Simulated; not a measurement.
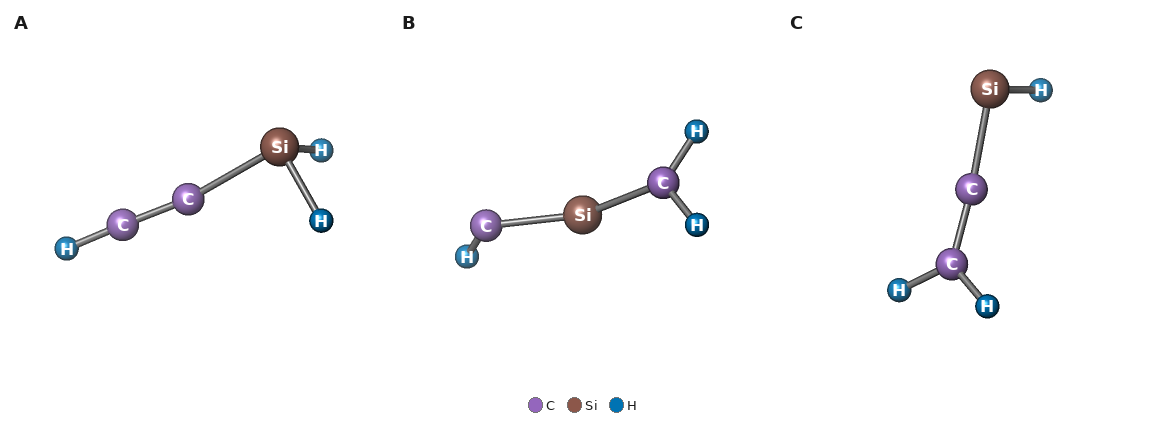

3 stationary structures of one formula. The species has charge −1 and is a spin singlet. Geometries: PBE-D4/def2-SVPD. Electronic energies: PBE-D4/def2-SVPD, without zero-point energy. No frequency run is at hand to confirm each as a minimum.

Which structure is the most stable?

Answer. C is lowest; A lies 1.3 kcal/mol above it (Cs), B lies 37.0 kcal/mol above it (Cs).

Timing: 3 timed runs behind this (inputs of 6 atoms) needed 11 to 15 s of wall time each, on 2 threads of Arm Neoverse V1. The hosts were shared with other jobs. The program was a development build.
